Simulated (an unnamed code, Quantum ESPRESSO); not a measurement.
# honeycomb BeS, 1 layer: response to a perpendicular field, part 4 of 5

How does honeycomb BeS, 1 layer respond to a gate-like field without added charge?

Quantum ESPRESSO 7.5; plane-wave DFT, PBE, GBRV ultrasoft pseudopotentials; geometry and cross-check by the unnamed code with PAW datasets.

So far. Step 6 (Ground state: field 0.1 V/Å): The dipole goes from -0.0000 to 0.0143 e Å, 0.1432 e Å per V/Å. Step 7 (Potential by pp.x): The slope in the vacuum is 0.100 eV/Å for an applied 0.10 V/Å, as it should be.

**8. Ground state: field 0.2 V/Å**

The input, f2.in:

```
&control
  prefix = 'f2'
  outdir = './out'
  pseudo_dir = './pseudo'
  calculation = 'scf'
  tprnfor = .true.
  tefield = .true.
  dipfield = .true.
/
&system
  ibrav = 0
  nat = 2
  ntyp = 2
  ecutwfc = 40
  ecutrho = 200
  occupations = 'smearing'
  smearing = 'fd'
  degauss = 0.004
  edir = 3
  emaxpos = 0.97
  eopreg = 0.04
  eamp = 0.00388938
/
&electrons
  conv_thr = 1e-09
  mixing_beta = 0.4
  electron_maxstep = 120
  mixing_mode = 'plain'
  startingpot = 'file'
/
ATOMIC_SPECIES
  S   32.0600  s_pbe_v1.4.uspp.F.UPF
  Be  9.0122  be_pbe_v1.4.uspp.F.UPF
CELL_PARAMETERS angstrom
  3.45435364144082 -0.00000000000000 -0.00000000000000
  -1.72717682072041 2.99155800714304 -0.00000000000000
  -0.00000000000000 -0.00000000000000 17.00000000000000
ATOMIC_POSITIONS crystal
  S   0.666666666667 0.333333333333 0.500000187071
  Be  0.333333333333 0.666666666667 0.499999812929
K_POINTS automatic
  12 12 1 0 0 0
```

Launch:

```bash
$ cp -r out/f0.save out/f2.save
$ OMP_NUM_THREADS=1 mpirun -n 2 pw.x -nk 2 -in f2.in > f2.out
```

The log of the run:

```text
[banner, memory and clock lines left out]
Program PWSCF v.7.5 starts
[...]
number of electrons       =        10.00
     number of Kohn-Sham states=            9
     kinetic-energy cutoff     =      40.0000  Ry
     charge density cutoff     =     200.0000  Ry
[...]
number of k points=    74  Fermi-Dirac smearing, width (Ry)=  0.0040
[...]
Dense  grid:    56635 G-vectors     FFT dimensions: (  30,  30, 150)
[...]
The initial density is read from file :
[...]
negative rho (up, down):  8.627E-05 0.000E+00
[...]
Starting wfcs are    9 randomized atomic wfcs
[...]
negative rho (up, down):  8.596E-05 0.000E+00
[...]
estimated scf accuracy    <       0.00178458 Ry
[...]
negative rho (up, down):  8.605E-05 0.000E+00
[...]
estimated scf accuracy    <       0.00027876 Ry
[...]
negative rho (up, down):  8.616E-05 0.000E+00
[...]
estimated scf accuracy    <       0.00000749 Ry
[...]
negative rho (up, down):  8.612E-05 0.000E+00
[...]
estimated scf accuracy    <       0.00001914 Ry
[...]
negative rho (up, down):  8.613E-05 0.000E+00
[...]
estimated scf accuracy    <       0.00000144 Ry
[...]
negative rho (up, down):  8.613E-05 0.000E+00
[...]
estimated scf accuracy    <          1.9E-09 Ry
[...]
negative rho (up, down):  8.612E-05 0.000E+00
[...]
estimated scf accuracy    <       0.00000001 Ry
[...]
negative rho (up, down):  8.611E-05 0.000E+00
[...]
estimated scf accuracy    <          6.5E-09 Ry
[...]
negative rho (up, down):  8.611E-05 0.000E+00
[...]
Computed dipole along edir(3) :
        Dipole                0.0542 Ry au,          0.1378 Debye
        Dipole field          0.0006 Ry au,
        E field amplitude [Ha a.u.]:  3.8894E-03
        Potential amp.        0.2044 Ry
        Total length         30.8403 bohr
[...]
the Fermi energy is    -2.8414 ev
!    total energy              =     -52.47171609 Ry
     estimated scf accuracy    <          1.2E-10 Ry
     smearing contrib. (-TS)   =      -0.00000000 Ry
     internal energy E=F+TS    =     -52.47171609 Ry
[...]
one-electron contribution =    -162.68064439 Ry
     hartree contribution      =      77.46281963 Ry
     xc contribution           =     -13.51147606 Ry
     ewald contribution        =      46.25797538 Ry
     electric field correction =      -0.00039065 Ry
     convergence has been achieved in   9 iterations
     negative rho (up, down):  8.611E-05 0.000E+00
[...]
Total force =     0.002149     Total SCF correction =     0.000031
[...]
```

Numbers from this step:

- free energy: -713.9141 eV
- Fermi energy: -2.841 eV
- dipole along the normal: 0.02869 e·Å
- valence top, on the run's zero: -4.541 eV
- conduction bottom, on the run's zero: -0.06562 eV

The dipole goes from -0.0000 to 0.0287 e Å, 0.1434 e Å per V/Å.

**9. Potential by pp.x**

The input, f2.pot.in:

```
&inputpp
  prefix = 'f2'
  outdir = './out'
  filplot = 'f2.pot.dat'
  plot_num = 11
/
```

Launch:

```bash
$ OMP_NUM_THREADS=1 mpirun -n 2 pp.x -in f2.pot.in > f2.pot.out
```

Numbers from this step:

* slope of the potential above: 0.2000 eV/Å
* upper vacuum line continued to the top atoms, over the valence top: 6.175 eV
* slope of the potential below: 0.2000 eV/Å
* lower vacuum line continued to the bottom atoms, over the valence top: 6.678 eV

The slope in the vacuum is 0.200 eV/Å for an applied 0.20 V/Å, as it should be.

**10. Band structure: field 0.2 V/Å**

The input, f2.bands.in:

```
&control
  prefix = 'f2.bands'
  outdir = './out'
  pseudo_dir = './pseudo'
  calculation = 'bands'
  tefield = .true.
  dipfield = .true.
/
&system
  ibrav = 0
  nat = 2
  ntyp = 2
  ecutwfc = 40
  ecutrho = 200
  occupations = 'smearing'
  smearing = 'fd'
  degauss = 0.004
  edir = 3
  emaxpos = 0.97
  eopreg = 0.04
  eamp = 0.00388938
  nbnd = 11
/
&electrons
  conv_thr = 1e-07
  mixing_beta = 0.4
  electron_maxstep = 120
  mixing_mode = 'local-TF'
/
ATOMIC_SPECIES
  S   32.0600  s_pbe_v1.4.uspp.F.UPF
  Be  9.0122  be_pbe_v1.4.uspp.F.UPF
CELL_PARAMETERS angstrom
  3.45435364144082 -0.00000000000000 -0.00000000000000
  -1.72717682072041 2.99155800714304 -0.00000000000000
  -0.00000000000000 -0.00000000000000 17.00000000000000
ATOMIC_POSITIONS crystal
  S   0.666666666667 0.333333333333 0.500000187071
  Be  0.333333333333 0.666666666667 0.499999812929
K_POINTS crystal_b
4
  0.0000000000 0.0000000000 0.0000000000 14
  0.5000000000 0.0000000000 0.0000000000 14
  0.3333333333 0.3333333333 0.0000000000 14
  0.0000000000 0.0000000000 0.0000000000 1
```

Launch:

```bash
$ cp -r out/f2.save out/f2.bands.save
$ cp out/f2.xml out/f2.bands.xml
$ OMP_NUM_THREADS=1 mpirun -n 2 pw.x -nk 2 -in f2.bands.in > f2.bands.out
```

The log of the run:

```text
[banner, memory and clock lines left out]
Program PWSCF v.7.5 starts
[citation notice left out]

[...]
bravais-lattice index     =            0
     lattice parameter (alat)  =       6.5278  a.u.
     unit-cell volume          =    1185.5224 (a.u.)^3
     number of atoms/cell      =            2
     number of atomic types    =            2
     number of electrons       =        10.00
     number of Kohn-Sham states=           11
     kinetic-energy cutoff     =      40.0000  Ry
     charge density cutoff     =     200.0000  Ry
     Exchange-correlation=  SLA  PW   PBX  PBC
                           (   1   4   3   4   0   0   0)

[...]
PseudoPot. # 1 for S  read from file:
     ./pseudo/s_pbe_v1.4.uspp.F.UPF
     Pseudo is Ultrasoft + core correction, Zval =  6.0
     Generated by new atomic code, or converted to UPF format
     Using radial grid of  907 points,  6 beta functions with:
                l(1) =   0
                l(2) =   0
                l(3) =   1
                l(4) =   1
                l(5) =   2
                l(6) =   2
     Q(r) pseudized with  8 coefficients,  rinner =    1.300   1.300   1.300
                                                       1.300   1.300

     PseudoPot. # 2 for Be read from file:
     ./pseudo/be_pbe_v1.4.uspp.F.UPF
     Pseudo is Ultrasoft, Zval =  4.0
     Generated by new atomic code, or converted to UPF format
     Using radial grid of  769 points,  6 beta functions with:
                l(1) =   0
                l(2) =   0
                l(3) =   0
                l(4) =   1
                l(5) =   1
                l(6) =   2
     Q(r) pseudized with 10 coefficients,  rinner =    1.000   1.000   1.000
                                                       1.000   1.000

     atomic species   valence    mass     pseudopotential
     S                 6.00    32.06000     S ( 1.00)
     Be                4.00     9.01220     Be( 1.00)

     No symmetry found

[...]
number of k points=    43  Fermi-Dirac smearing, width (Ry)=  0.0040
[...]
Dense  grid:    56635 G-vectors     FFT dimensions: (  30,  30, 150)

     Smooth grid:    40515 G-vectors     FFT dimensions: (  27,  27, 135)

     The potential is recalculated from file :
     ./out/f2.bands.save/charge-density

     negative rho (up, down):  8.611E-05 0.000E+00

     Adding external electric field

     Computed dipole along edir(3) :
        Dipole                0.0542 Ry au,          0.1378 Debye
        Dipole field          0.0006 Ry au,

        E field amplitude [Ha a.u.]:  3.8894E-03
        Potential amp.        0.2044 Ry
        Total length         30.8403 bohr

     Starting wfcs are    9 randomized atomic wfcs +    2 random wfcs

     Band Structure Calculation
     Davidson diagonalization with overlap
     c_bands:  1 eigenvalues not converged

     ethr =  1.00E-09,  avg # of iterations = 60.7

     End of band structure calculation

          k = 0.0000 0.0000 0.0000 (  5117 PWs)   bands (ev):

  -103.0973 -16.6987  -6.5930  -5.0948  -5.0948   0.3605   1.2210   1.9289
     2.0376   2.0376   2.5224

          k = 0.0357 0.0206 0.0000 (  5119 PWs)   bands (ev):

  -103.0973 -16.6885  -6.5778  -5.1643  -5.1193   0.3907   1.2450   1.9445
     2.0115   2.0982   2.6028

[...]
```

Band numbers count within the set of bands kept for display. The electronic bands at the labelled points (eV, zero at the highest filled level of the SCF mesh; v1 is the highest filled band, c1 the lowest empty one):

| point | v3 | v2 | v1 | c1 | c2 | c3 | c4 |
| --- | --- | --- | --- | --- | --- | --- | --- |
| Γ | -2.05 | -0.55 | -0.55 | 4.90 | 5.76 | 6.47 | 6.58 |
| M | -4.49 | -1.95 | -0.30 | 4.48 | 5.45 | 9.07 | 9.40 |
| K | -3.83 | -3.68 | 0.00 | 4.61 | 8.08 | 9.42 | 9.70 |
| Γ | -2.05 | -0.55 | -0.55 | 4.90 | 5.76 | 6.47 | 6.58 |

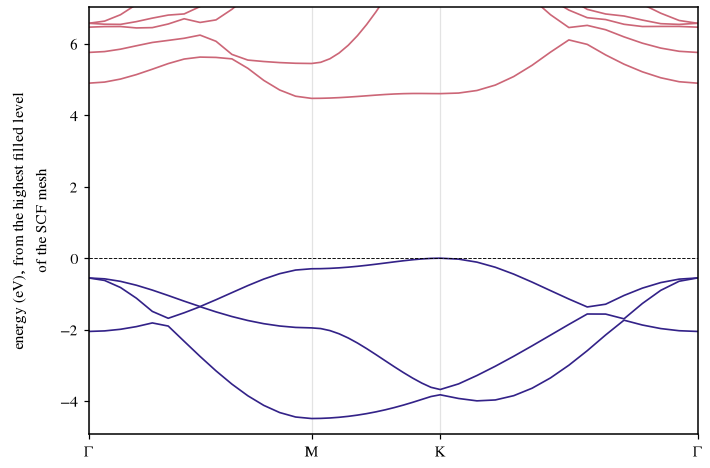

Electronic bands along the path; lines of filled and empty bands in two colours.

Upper empty bands that drop with the field can be states of the vacuum, held by the sawtooth; they depend on the cell's width.

Along this path the valence top lies at K and the conduction bottom at M.

**11. Ground state: field -0.2 V/Å**

f3.in, as its differences from the input of step 8:

```diff
@@ -1,3 +1,3 @@
 &control
-  prefix = 'f2'
+  prefix = 'f3'
   outdir = './out'
@@ -21,3 +21,3 @@
   eopreg = 0.04
-  eamp = 0.00388938
+  eamp = -0.00388938
 /
```

Launch:

```bash
$ cp -r out/f0.save out/f3.save
$ OMP_NUM_THREADS=1 mpirun -n 2 pw.x -nk 2 -in f3.in > f3.out
```

The log of the run:

```text
[banner, memory and clock lines left out]
Program PWSCF v.7.5 starts
[...]
number of electrons       =        10.00
     number of Kohn-Sham states=            9
     kinetic-energy cutoff     =      40.0000  Ry
     charge density cutoff     =     200.0000  Ry
[...]
number of k points=    74  Fermi-Dirac smearing, width (Ry)=  0.0040
[...]
Dense  grid:    56635 G-vectors     FFT dimensions: (  30,  30, 150)
[...]
The initial density is read from file :
[...]
negative rho (up, down):  8.627E-05 0.000E+00
[...]
Starting wfcs are    9 randomized atomic wfcs
[...]
negative rho (up, down):  8.597E-05 0.000E+00
[...]
estimated scf accuracy    <       0.00178340 Ry
[...]
negative rho (up, down):  8.608E-05 0.000E+00
[...]
estimated scf accuracy    <       0.00027747 Ry
[...]
negative rho (up, down):  8.621E-05 0.000E+00
[...]
estimated scf accuracy    <       0.00000759 Ry
[...]
negative rho (up, down):  8.616E-05 0.000E+00
[...]
estimated scf accuracy    <       0.00001789 Ry
[...]
negative rho (up, down):  8.614E-05 0.000E+00
[...]
estimated scf accuracy    <       0.00000138 Ry
[...]
negative rho (up, down):  8.613E-05 0.000E+00
[...]
estimated scf accuracy    <          9.0E-09 Ry
[...]
negative rho (up, down):  8.612E-05 0.000E+00
[...]
estimated scf accuracy    <       0.00000001 Ry
[...]
negative rho (up, down):  8.612E-05 0.000E+00
[...]
estimated scf accuracy    <          3.9E-09 Ry
[...]
negative rho (up, down):  8.611E-05 0.000E+00
[...]
Computed dipole along edir(3) :
        Dipole               -0.0542 Ry au,         -0.1378 Debye
        Dipole field         -0.0006 Ry au,
        E field amplitude [Ha a.u.]: -3.8894E-03
        Potential amp.       -0.2045 Ry
        Total length         30.8403 bohr
[...]
the Fermi energy is    -2.8995 ev
!    total energy              =     -52.47171612 Ry
     estimated scf accuracy    <          2.6E-11 Ry
     smearing contrib. (-TS)   =      -0.00000000 Ry
     internal energy E=F+TS    =     -52.47171612 Ry
[...]
one-electron contribution =    -162.68064510 Ry
     hartree contribution      =      77.46282046 Ry
     xc contribution           =     -13.51147629 Ry
     ewald contribution        =      46.25797538 Ry
     electric field correction =      -0.00039059 Ry
     convergence has been achieved in   9 iterations
     negative rho (up, down):  8.611E-05 0.000E+00
[...]
Total force =     0.002145     Total SCF correction =     0.000011
[...]
```

This step gave:

```
Fermi energy                         : -2.900 eV
dipole along the normal              : -0.02869 e·Å
valence top, on the run's zero       : -4.599 eV
conduction bottom, on the run's zero : -0.1236 eV
```

The dipole goes from -0.0000 to -0.0287 e Å, 0.1434 e Å per V/Å.

**12. Electrostatic potential**

The input, f3.pot.in:

```
&inputpp
  prefix = 'f3'
  outdir = './out'
  filplot = 'f3.pot.dat'
  plot_num = 11
/
```

Launch:

```bash
$ OMP_NUM_THREADS=1 mpirun -n 2 pp.x -in f3.pot.in > f3.pot.out
```

Read from the output:

```
slope of the potential above                                          : -0.2000 eV/Å
upper vacuum line continued to the top atoms, over the valence top    : 6.677 eV
slope of the potential below                                          : -0.2000 eV/Å
lower vacuum line continued to the bottom atoms, over the valence top : 6.175 eV
```

The slope in the vacuum is -0.200 eV/Å for an applied -0.20 V/Å, as it should be.

Each curve counts from the valence top of its own run.

The runs together. Potential energy against z:

| z (Å) | potential at 0 V/Å (eV) | potential at 0.1 V/Å (eV) | potential at 0.2 V/Å (eV) | potential at -0.2 V/Å (eV) |
| --- | --- | --- | --- | --- |
| 0.0 | 6.42 | 6.06 | 5.70 | 7.15 |
| 2.5 | 6.42 | 5.95 | 5.48 | 7.38 |
| 5.0 | 6.42 | 6.20 | 5.98 | 6.87 |
| 7.5 | 3.50 | 3.48 | 3.47 | 3.53 |
| 10.0 | 5.76 | 5.81 | 5.85 | 5.68 |
| 12.5 | 6.42 | 6.70 | 6.97 | 5.88 |
| 15.0 | 6.42 | 6.95 | 7.48 | 5.38 |

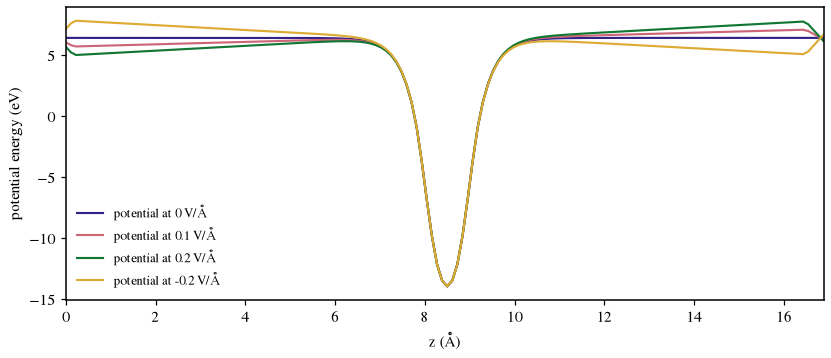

Potential energy, plotted against z.

**13. Band structure: field -0.2 V/Å**

f3.bands.in, as its differences from the input of step 10:

```diff
@@ -1,3 +1,3 @@
 &control
-  prefix = 'f2.bands'
+  prefix = 'f3.bands'
   outdir = './out'
@@ -20,3 +20,3 @@
   eopreg = 0.04
-  eamp = 0.00388938
+  eamp = -0.00388938
   nbnd = 11
```

Launch:

```bash
$ cp -r out/f3.save out/f3.bands.save
$ cp out/f3.xml out/f3.bands.xml
$ OMP_NUM_THREADS=1 mpirun -n 2 pw.x -nk 2 -in f3.bands.in > f3.bands.out
```

The log of the run:

```text
[banner, memory and clock lines left out]
Program PWSCF v.7.5 starts
[citation notice left out]

[...]
bravais-lattice index     =            0
     lattice parameter (alat)  =       6.5278  a.u.
     unit-cell volume          =    1185.5224 (a.u.)^3
     number of atoms/cell      =            2
     number of atomic types    =            2
     number of electrons       =        10.00
     number of Kohn-Sham states=           11
     kinetic-energy cutoff     =      40.0000  Ry
     charge density cutoff     =     200.0000  Ry
     Exchange-correlation=  SLA  PW   PBX  PBC
                           (   1   4   3   4   0   0   0)

[...]
PseudoPot. # 1 for S  read from file:
     ./pseudo/s_pbe_v1.4.uspp.F.UPF
     Pseudo is Ultrasoft + core correction, Zval =  6.0
     Generated by new atomic code, or converted to UPF format
     Using radial grid of  907 points,  6 beta functions with:
                l(1) =   0
                l(2) =   0
                l(3) =   1
                l(4) =   1
                l(5) =   2
                l(6) =   2
     Q(r) pseudized with  8 coefficients,  rinner =    1.300   1.300   1.300
                                                       1.300   1.300

     PseudoPot. # 2 for Be read from file:
     ./pseudo/be_pbe_v1.4.uspp.F.UPF
     Pseudo is Ultrasoft, Zval =  4.0
     Generated by new atomic code, or converted to UPF format
     Using radial grid of  769 points,  6 beta functions with:
                l(1) =   0
                l(2) =   0
                l(3) =   0
                l(4) =   1
                l(5) =   1
                l(6) =   2
     Q(r) pseudized with 10 coefficients,  rinner =    1.000   1.000   1.000
                                                       1.000   1.000

     atomic species   valence    mass     pseudopotential
     S                 6.00    32.06000     S ( 1.00)
     Be                4.00     9.01220     Be( 1.00)

     No symmetry found

[...]
number of k points=    43  Fermi-Dirac smearing, width (Ry)=  0.0040
[...]
Dense  grid:    56635 G-vectors     FFT dimensions: (  30,  30, 150)

     Smooth grid:    40515 G-vectors     FFT dimensions: (  27,  27, 135)

     The potential is recalculated from file :
     ./out/f3.bands.save/charge-density

     negative rho (up, down):  8.611E-05 0.000E+00

     Adding external electric field

     Computed dipole along edir(3) :
        Dipole               -0.0542 Ry au,         -0.1378 Debye
        Dipole field         -0.0006 Ry au,

        E field amplitude [Ha a.u.]: -3.8894E-03
        Potential amp.       -0.2045 Ry
        Total length         30.8403 bohr

     Starting wfcs are    9 randomized atomic wfcs +    2 random wfcs

     Band Structure Calculation
     Davidson diagonalization with overlap
     c_bands:  1 eigenvalues not converged

     ethr =  1.00E-09,  avg # of iterations = 62.2

     End of band structure calculation

          k = 0.0000 0.0000 0.0000 (  5117 PWs)   bands (ev):

  -103.1552 -16.7567  -6.6510  -5.1527  -5.1527   0.3059   1.2243   1.9530
     1.9797   1.9797   2.4813

          k = 0.0357 0.0206 0.0000 (  5119 PWs)   bands (ev):

  -103.1553 -16.7465  -6.6358  -5.2223  -5.1772   0.3362   1.2479   1.9528
     1.9704   2.0402   2.5612

[...]
```

Band numbers count within the set of bands kept for display. The electronic bands at the labelled points (eV, zero at the highest filled level of the SCF mesh; v1 is the highest filled band, c1 the lowest empty one):

| point | v3 | v2 | v1 | c1 | c2 | c3 | c4 |
| --- | --- | --- | --- | --- | --- | --- | --- |
| Γ | -2.05 | -0.55 | -0.55 | 4.91 | 5.82 | 6.55 | 6.58 |
| M | -4.49 | -1.95 | -0.30 | 4.48 | 5.45 | 9.07 | 9.41 |
| K | -3.83 | -3.68 | 0.00 | 4.61 | 8.08 | 9.42 | 9.70 |
| Γ | -2.05 | -0.55 | -0.55 | 4.91 | 5.82 | 6.55 | 6.58 |

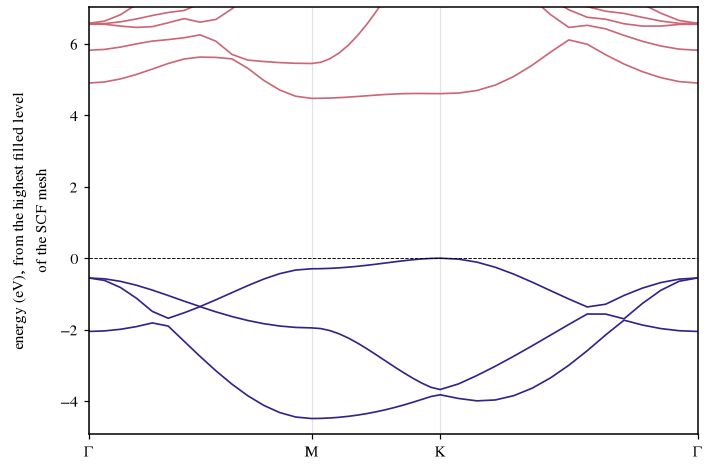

Electronic bands along the path; lines of filled and empty bands in two colours.

Upper empty bands that drop with the field can be states of the vacuum, held by the sawtooth; they depend on the cell's width.

Along this path the valence top lies at K and the conduction bottom at M.

**14. Valence density**

plot_num = 0 writes the valence density.

The input, f0.rho.in:

```
&inputpp
  prefix = 'f0'
  outdir = './out'
  filplot = 'f0.rho.dat'
  plot_num = 0
/
```

Launch:

```bash
$ OMP_NUM_THREADS=1 mpirun -n 2 pp.x -in f0.rho.in > f0.rho.out
```

The log of the run:

```text
[banner, memory and clock lines left out]
Program POST-PROC v.7.5 starts

          URL

     ./out/f0.save/

     IMPORTANT: XC functional enforced from input :
     Exchange-correlation= PBE
                           (   1   4   3   4   0   0   0)
     Any further DFT definition will be discarded
     Please, verify this is what you really want

     negative rho (up, down):  8.627E-05 0.000E+00

     Adding external electric field

     Computed dipole along edir(3) :
        Dipole               -0.0000 Ry au,         -0.0000 Debye
        Dipole field         -0.0000 Ry au,

        Potential amp.        0.0000 Ry
        Total length         30.8403 bohr

     Calling punch_plot, plot_num =   0
     Writing data to file  f0.rho.dat
     Message from routine chdens:
     namelist plot not found or invalid, exiting
```

Numbers from this step:

- electrons by integration: 10.00 e

Mean over planes. Table of valence density, planar mean by z:

| z (Å) | valence density, planar mean (e/Å³) |
| --- | --- |
| 5 | 7.9e-5 |
| 6 | 0.00162 |
| 7 | 0.0327 |
| 8 | 0.376 |
| 9 | 0.376 |
| 10 | 0.0327 |
| 11 | 0.00162 |
| 12 | 7.9e-5 |

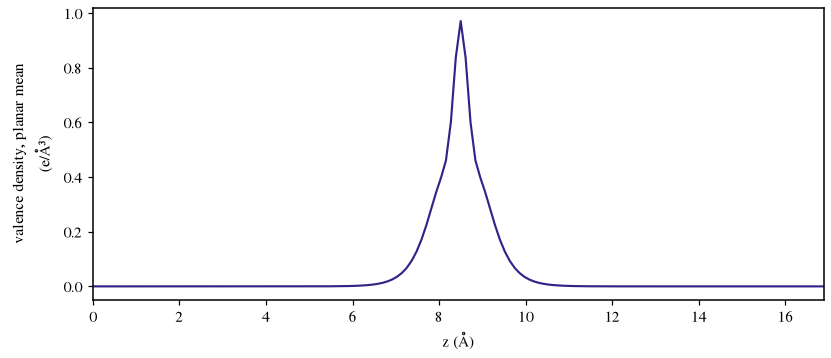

Valence density, planar mean, plotted against z.

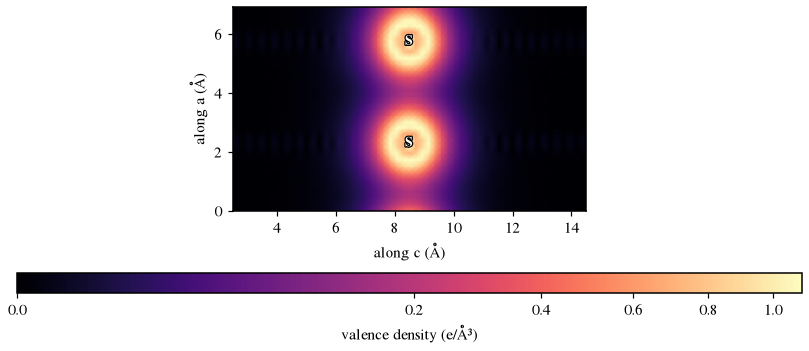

Valence density in the ca plane at fractional y = 0.333, with atoms of S within 0.2 Å of it. It is the smooth field of the valence electrons, not physical close to the nuclei. The colour scale is stretched toward low values. The far vacuum is left out of the map.

The density integrates to 10.000 electrons, as the 10 of the input ask.

**15. Valence density**

The input, f2.rho.in:

```
&inputpp
  prefix = 'f2'
  outdir = './out'
  filplot = 'f2.rho.dat'
  plot_num = 0
/
```

Launch:

```bash
$ OMP_NUM_THREADS=1 mpirun -n 2 pp.x -in f2.rho.in > f2.rho.out
```

This step gave:

- electrons by integration: 10.000 e

(Continued in part 5 of 5.)

[Logs are printed without paths, hosts, clocks, repeated set-up lines and the standing remarks that a program may print on its own settings, such as how far it seeks lower states.]

[Hosts, paths, dates, database ids (printed as entryN), source tags and the programs' standing remarks are cut or masked in the printed files.]

[Maps of the electrostatic potential energy from the unnamed code leave out the sawtooth potential of an applied field or a dipole correction, so their vacuum need not be flat; planar profiles and work functions include it.]
